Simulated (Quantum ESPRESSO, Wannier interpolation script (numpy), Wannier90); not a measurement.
# Berry curvature and Hall response of 1T MoBr2 monolayer, part 2 of 3

Wanted: a Wannier model of 1T MoBr2 monolayer with spin–orbit coupling, checked against the run, and its Hall response.

Quantum ESPRESSO and Wannier90; PBE, plane waves, spinors with spin–orbit coupling; Wannier interpolation.

So far. Step 3 (Relaxation): Over 6 geometries the lattice constant goes from 3.725 to 3.721 Å and the thickness between the outer atoms from 3.07 to 3.08 Å; the total force ends at 0.014 eV/Å. Step 4 (SCF on spinors): The run ends ferromagnetic, in the typed pattern.

### 8. Subspace and localisation

Level of this step: PBE plane-wave DFT on spinors with spin-orbit coupling, PseudoDojo norm-conserving fully relativistic potentials; Wannier functions (Wannier90).

Wannier90 first disentangles the subspace, then fixes the gauge.

w.win reads:

```
num_wann = 28
num_bands = 94
exclude_bands = 1-8
dis_win_max = 18.61
dis_froz_max = 3.4
dis_num_iter = 200
dis_conv_tol = 1e-7
dis_mix_ratio = 0.8
num_iter = 200
conv_tol = 1e-6
conv_window = 4
num_print_cycles = 50
guiding_centres = true
spinors = true
spn_formatted = true
write_u_matrices = true
begin projections
f=0.000000,0.000000,0.500000:s;d
f=0.333333,0.666667,0.595176:s;p
f=0.666667,0.333333,0.404824:s;p
end projections
begin unit_cell_cart
ang
 3.72128675 0.00000000 0.00000000
 -1.86064338 3.22272886 0.00000000
 0.00000000 0.00000000 16.16000000
end unit_cell_cart
begin atoms_frac
Mo 0.00000000 0.00000000 0.50000000
Br 0.33333333 0.66666667 0.59517616
Br 0.66666667 0.33333333 0.40482384
end atoms_frac
mp_grid = 4 4 1
begin kpoints
 0.0000000000 0.0000000000 0.0000000000
 0.0000000000 0.2500000000 0.0000000000
 0.0000000000 0.5000000000 0.0000000000
 ... (the rest of the uniform mesh)
end kpoints
```

On the command line:

```console
$ OMP_NUM_THREADS=1 mpirun -n 4 wannier90.x w > wannier90.out
```

The log of the run:

```text
[excerpt: banners, tables of k-points and intermediate centres left out]
                                    SYSTEM
                                    ------
                              Lattice Vectors (Ang)
                    a_1     3.721287   0.000000   0.000000
                    a_2    -1.860643   3.222729   0.000000
                    a_3     0.000000   0.000000  16.160000
                   Unit Cell Volume:     193.80200  (Ang^3)
                        Reciprocal-Space Vectors (Ang^-1)
                    b_1     1.688444   0.974824  -0.000000
                    b_2     0.000000   1.949648   0.000000
                    b_3     0.000000  -0.000000   0.388811
 *----------------------------------------------------------------------------*
 |   Site       Fractional Coordinate          Cartesian Coordinate (Ang)     |
 +----------------------------------------------------------------------------+
 | mo   1   0.00000   0.00000   0.50000   |    0.00000   0.00000   8.08000    |
 | br   1   0.33333   0.66667   0.59518   |   -0.00000   2.14849   9.61805    |
 | br   2   0.66667   0.33333   0.40482   |    1.86064   1.07424   6.54195    |
 *----------------------------------------------------------------------------*
                                ------------
                                K-POINT GRID
                                ------------
             Grid size =  4 x  4 x  1      Total points =   16
 *---------------------------------- MAIN ------------------------------------*
 |  Number of Wannier Functions               :                28             |
 |  Number of Objective Wannier Functions     :                28             |
[... cut ...]
[... further iterations ...]
    100    -0.893E-03     0.0361008919       39.5181842970       1.09  <-- CONV
    150    -0.483E-03     0.0433853540       39.4804814886       1.30  <-- CONV
    200    -0.636E-04     0.0127951004       39.4674649847       1.52  <-- CONV
 Final State
  WF centre and spread    1  (  0.000000,  0.000000, -8.080000 )     3.14829166
  WF centre and spread    2  (  0.000000,  0.000000,  8.080000 )     2.41301617
  WF centre and spread    3  ( -0.000000, -0.000000, -8.080000 )     1.39736988
  WF centre and spread    4  ( -0.000000,  0.000000,  8.080000 )     1.84340915
  WF centre and spread    5  ( -0.000000,  0.000000, -8.080000 )     1.42838020
  WF centre and spread    6  (  0.000000, -0.000000,  8.080000 )     1.53353468
  WF centre and spread    7  (  0.000000, -0.000000, -8.080000 )     1.42908203
  WF centre and spread    8  ( -0.000000,  0.000000,  8.080000 )     1.53623686
  WF centre and spread    9  (  0.000000, -0.000000, -8.080000 )     1.40795842
  WF centre and spread   10  (  0.000000, -0.000000,  8.080000 )     1.76789247
  WF centre and spread   11  ( -0.000000,  0.000000, -8.080000 )     1.40962104
  WF centre and spread   12  (  0.000000,  0.000000, -8.080000 )     1.59745848
  WF centre and spread   13  ( -0.068953,  2.101812, -7.007368 )     1.25270674
  WF centre and spread   14  ( -0.015921,  2.139063, -7.014599 )     1.16056558
  WF centre and spread   15  ( -0.367440,  1.914851, -6.302965 )     1.15325307
  WF centre and spread   16  ( -0.396577,  1.902553, -6.360470 )     1.13925078
  WF centre and spread   17  (  0.438138,  1.947586, -6.432853 )     1.14646003
  WF centre and spread   18  (  0.421933,  1.928463, -6.390051 )     1.14038998
  WF centre and spread   19  (  0.001280,  2.631587, -6.436407 )     1.14562567
  WF centre and spread   20  ( -0.008673,  2.624143, -6.389157 )     1.13935512
  WF centre and spread   21  (  1.929597,  1.120918,  7.007368 )     1.25270664
  WF centre and spread   22  (  1.876564,  1.083666,  7.014599 )     1.16056556
  WF centre and spread   23  (  2.228083,  1.307879,  6.302964 )     1.15325316
  WF centre and spread   24  (  2.257220,  1.320175,  6.360470 )     1.13925075
  WF centre and spread   25  (  1.422505,  1.275142,  6.432853 )     1.14646005
  WF centre and spread   26  (  1.438710,  1.294266,  6.390051 )     1.14038996
  WF centre and spread   27  (  1.859364,  0.591142,  6.436408 )     1.14562568
  WF centre and spread   28  (  1.869317,  0.598586,  6.389157 )     1.13935510
  Sum of centres and spreads ( 14.885147, 25.781831,-16.160000 )    39.46746493
         Spreads (Ang^2)       Omega I      =    34.447592683
        ================       Omega D      =     0.013321888
                               Omega OD     =     5.006550414
    Final Spread (Ang^2)       Omega Total  =    39.467464985
 Writing checkpoint file w.chk... done
 *---------------------------------------------------------------------------*
 |                               PLOTTING                                    |
 *---------------------------------------------------------------------------*
 *===========================================================================*
 *===========================================================================*
 All done: wannier90 exiting
```

Read from the output:

```yaml
gauge_invariant_spread: 34.45 Å²
diagonal_spread: 0.01332 Å²
off_diagonal_spread: 5.007 Å²
total_spread: 39.47 Å²
```

### 9. Check of the interpolation

Before any sum the model is held against the path.

w.win reads:

```
(the same file with)
geninterp = true
```

On the command line:

```console
$ OMP_NUM_THREADS=1 postw90.x w > geninterp.out
```

The log of the run:

```text
[excerpt: banners, tables of k-points and intermediate centres left out]
                                    SYSTEM
                                    ------
                              Lattice Vectors (Ang)
                    a_1     3.721287   0.000000   0.000000
                    a_2    -1.860643   3.222729   0.000000
                    a_3     0.000000   0.000000  16.160000
                   Unit Cell Volume:     193.80200  (Ang^3)
                        Reciprocal-Space Vectors (Ang^-1)
                    b_1     1.688444   0.974824  -0.000000
                    b_2     0.000000   1.949648   0.000000
                    b_3     0.000000  -0.000000   0.388811
 *----------------------------------------------------------------------------*
 |   Site       Fractional Coordinate          Cartesian Coordinate (Ang)     |
 +----------------------------------------------------------------------------+
 | mo   1   0.00000   0.00000   0.50000   |    0.00000   0.00000   8.08000    |
 | br   1   0.33333   0.66667   0.59518   |   -0.00000   2.14849   9.61805    |
 | br   2   0.66667   0.33333   0.40482   |    1.86064   1.07424   6.54195    |
 *----------------------------------------------------------------------------*
 *-------------------------------- POSTW90 -----------------------------------*
 |  Number of Wannier Functions               :                28             |
 |  Number of electrons per state             :                 1             |
 |  Scissor shift applied to conduction bands :             0.000             |
 |  Number of valence bands                   :       not defined             |
 |  Fermi energy (eV)                         :             0.000             |
 |  Output verbosity (1=low, 5=high)          :                 1             |
[... cut ...]
 *----------------------------------------------------------------------------*
 *----------------------------------------------------------------------------*
 *------------------------Generic Band Interpolation--------------------------*
 |  Compute Properties at given k-points      :                 T             |
 |  Calculate band gradients                  :                 F             |
 |  Write data into a single file             :                 T             |
 *----------------------------------------------------------------------------*
 *---------------------------------- K-MESH ----------------------------------*
 +----------------------------------------------------------------------------+
 |                    Distance to Nearest-Neighbour Shells                    |
 |                    ------------------------------------                    |
 |          Shell             Distance (Ang^-1)          Multiplicity         |
 |          -----             -----------------          ------------         |
 +----------------------------------------------------------------------------+
 | The b-vectors are chosen automatically                                     |
 | The following shells are used:                       1,  2                 |
 +----------------------------------------------------------------------------+
 |                        Shell   # Nearest-Neighbours                        |
 |                        -----   --------------------                        |
 |                          1               2                                 |
 |                          2               6                                 |
 +----------------------------------------------------------------------------+
 | Completeness relation is fully satisfied [Eq. (B1), PRB 56, 12847 (1997)]  |
 +----------------------------------------------------------------------------+
 |                  b_k Vectors (Ang^-1) and Weights (Ang^2)                  |
 |                  ----------------------------------------                  |
 |            No.         b_k(x)      b_k(y)      b_k(z)        w_b           |
 |            ---        --------------------------------     --------        |
 +----------------------------------------------------------------------------+
 |                           b_k Directions (Ang^-1)                          |
 |                           -----------------------                          |
 |            No.           x           y           z                         |
 |            ---        --------------------------------                     |
 +----------------------------------------------------------------------------+
 Reading restart information from file w.chk :
 written on   at 23:54:56 ... done
 *---------------------------------------------------------------------------*
 |                      Generic Band Interpolation routines                  |
 *---------------------------------------------------------------------------*
 |                                All done.                                  |
 *---------------------------------------------------------------------------*
 *===========================================================================*
 *===========================================================================*
 All done: postw90 exiting
```

Wannier model against the run's bands. Electronic bands along the path, in eV, zero at the Fermi level; # counts the bands kept:

```tsv
point	#11	#12	#13	#14	#15	#16	#17	#18
Γ	-1.58	-1.57	-1.27	-0.29	-0.28	0.07	1.03	1.16
M	-2.15	-1.02	-0.58	-0.33	1.07	1.31	1.40	1.82
K	-1.08	-0.77	-0.64	0.52	0.61	0.73	1.26	1.28
Γ	-1.58	-1.57	-1.27	-0.29	-0.28	0.07	1.03	1.16
```

The same for DFT:

```tsv
point	#11	#12	#13	#14	#15	#16	#17	#18
Γ	-1.58	-1.57	-1.27	-0.29	-0.28	0.07	1.03	1.16
M	-2.15	-1.02	-0.58	-0.33	1.07	1.31	1.40	1.82
K	-1.09	-0.77	-0.63	0.49	0.61	0.73	1.26	1.27
Γ	-1.58	-1.57	-1.27	-0.29	-0.28	0.07	1.03	1.16
```

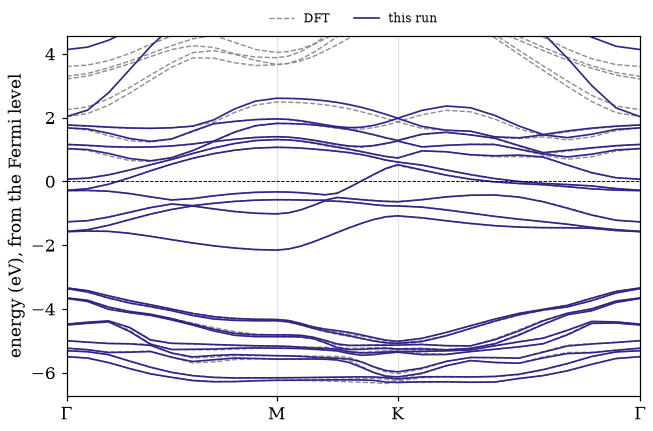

Electronic bands along the path; dashed: DFT.

Numbers from this step:

| Item | Value |
| --- | --- |
| miss along the path near the Fermi energy, r.m.s. | 0.0172 eV |
| miss along the path near the Fermi energy, largest | 0.0834 eV |

### 10. Hall conductivity by postw90

postw90 sums the same curvature point by point at zero temperature, here on a coarse mesh as a check of size and sign.

w.win reads:

```
(the same file with)
berry = true
berry_task = ahc
berry_kmesh = 48 48 1
berry_curv_adpt_kmesh = 3
berry_curv_adpt_kmesh_thresh = 200
fermi_energy_min = 0.2592
fermi_energy_max = 2.2592
fermi_energy_step = 0.1
```

On the command line:

```console
$ OMP_NUM_THREADS=1 mpirun -n 4 postw90.x w > ahc.out
```

The log of the run:

```text
[excerpt: banners, tables of k-points and intermediate centres left out]
                                    SYSTEM
                                    ------
                              Lattice Vectors (Ang)
                    a_1     3.721287   0.000000   0.000000
                    a_2    -1.860643   3.222729   0.000000
                    a_3     0.000000   0.000000  16.160000
                   Unit Cell Volume:     193.80200  (Ang^3)
                        Reciprocal-Space Vectors (Ang^-1)
                    b_1     1.688444   0.974824  -0.000000
                    b_2     0.000000   1.949648   0.000000
                    b_3     0.000000  -0.000000   0.388811
 *----------------------------------------------------------------------------*
 |   Site       Fractional Coordinate          Cartesian Coordinate (Ang)     |
 +----------------------------------------------------------------------------+
 | mo   1   0.00000   0.00000   0.50000   |    0.00000   0.00000   8.08000    |
 | br   1   0.33333   0.66667   0.59518   |   -0.00000   2.14849   9.61805    |
 | br   2   0.66667   0.33333   0.40482   |    1.86064   1.07424   6.54195    |
 *----------------------------------------------------------------------------*
 *-------------------------------- POSTW90 -----------------------------------*
 |  Number of Wannier Functions               :                28             |
 |  Number of electrons per state             :                 1             |
 |  Scissor shift applied to conduction bands :             0.000             |
 |  Number of valence bands                   :       not defined             |
 |  Fermi energy     :      21 steps from    0.259 to    2.259 eV             |
 |  Output verbosity (1=low, 5=high)          :                 1             |
[... cut ...]
 ==========    -0.0020    -0.0585   183.6620
 Fermi energy (ev):    1.2592
  Points triggering refinement:    4( 0.17%)
 AHC (S/cm)       x          y          z
 ==========    -0.0053    -0.0724    73.1476
 Fermi energy (ev):    1.3592
  Points triggering refinement:    0( 0.00%)
 AHC (S/cm)       x          y          z
 ==========     0.0047    -0.0052    24.1840
 Fermi energy (ev):    1.4592
  Points triggering refinement:    0( 0.00%)
 AHC (S/cm)       x          y          z
 ==========    -0.0045    -0.0489   -19.4456
 Fermi energy (ev):    1.5592
  Points triggering refinement:    0( 0.00%)
 AHC (S/cm)       x          y          z
 ==========    -0.0589    -0.0323   -41.4356
 Fermi energy (ev):    1.6592
  Points triggering refinement:    0( 0.00%)
 AHC (S/cm)       x          y          z
 ==========    -0.0265    -0.0862   -57.6517
 Fermi energy (ev):    1.7592
  Points triggering refinement:    0( 0.00%)
 AHC (S/cm)       x          y          z
 ==========    -0.0280    -0.0895   -37.9624
 Fermi energy (ev):    1.8592
  Points triggering refinement:    2( 0.09%)
 AHC (S/cm)       x          y          z
 ==========    -0.0579    -0.1380   -23.8808
 Fermi energy (ev):    1.9592
  Points triggering refinement:    4( 0.17%)
 AHC (S/cm)       x          y          z
 ==========     0.1256    -0.0555  -156.1358
 Fermi energy (ev):    2.0592
  Points triggering refinement:    0( 0.00%)
 AHC (S/cm)       x          y          z
 ==========     0.1996     0.1359  -141.8254
 Fermi energy (ev):    2.1592
  Points triggering refinement:   12( 0.52%)
 AHC (S/cm)       x          y          z
 ==========    -0.2327     0.0467   227.4730
 Fermi energy (ev):    2.2592
  Points triggering refinement:    0( 0.00%)
 AHC (S/cm)       x          y          z
 ==========    -0.0035    -0.0274  -208.0212
 *===========================================================================*
 *===========================================================================*
 All done: postw90 exiting
```

T = 0 K, mesh [48, 48, 1]. Table of anomalous Hall conductivity, xy by shift of the Fermi energy, zero at the Fermi energy typed for the model:

```tsv
shift of the Fermi energy (eV)	anomalous Hall conductivity, xy (e²/h)
-1.000	-0.015
-0.900	0.067
-0.800	0.24
-0.700	0.494
-0.600	0.99
-0.500	0.378
-0.400	-0.017
-0.300	0.005
-0.200	0.167
-0.100	0.766
0.000	0.305
0.100	0.101
0.200	-0.081
0.300	-0.173
0.400	-0.241
0.500	-0.159
0.600	-0.1
0.700	-0.651
0.800	-0.591
0.900	0.949
1.000	-0.868
```

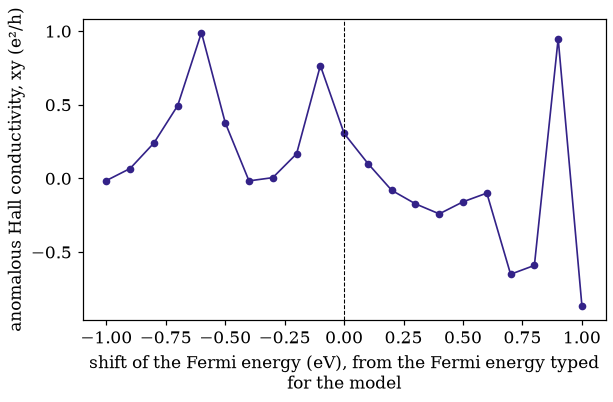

Anomalous Hall conductivity, xy against shift of the Fermi energy.

The scan is centred on the Fermi energy typed for the model. At zero temperature and on this coarse mesh it is a rough check: at zero shift it gives 0.305 against 0.346 from the script's dense sum.

(Continued in part 3 of 3.)

[Logs and program files are shortened in this print: banners, set-up blocks, solver, clock and traceback lines can be left out without a mark of their own.]

[Logs are printed without paths, hosts, clocks, repeated set-up lines and the standing remarks that a program may print on its own settings, such as how far it seeks lower states.]

[Hosts, paths, dates, database ids (printed as entryN), source tags and the programs' standing remarks are cut or masked in the printed files.]

[Where a cell is said to come from a database of computed structures, the database is the Materials Project.]

[Lattice constants of own cells that a recipe calls measured were typed without a cited source.]

[This study's Quantum ESPRESSO runs used version 7.5.]
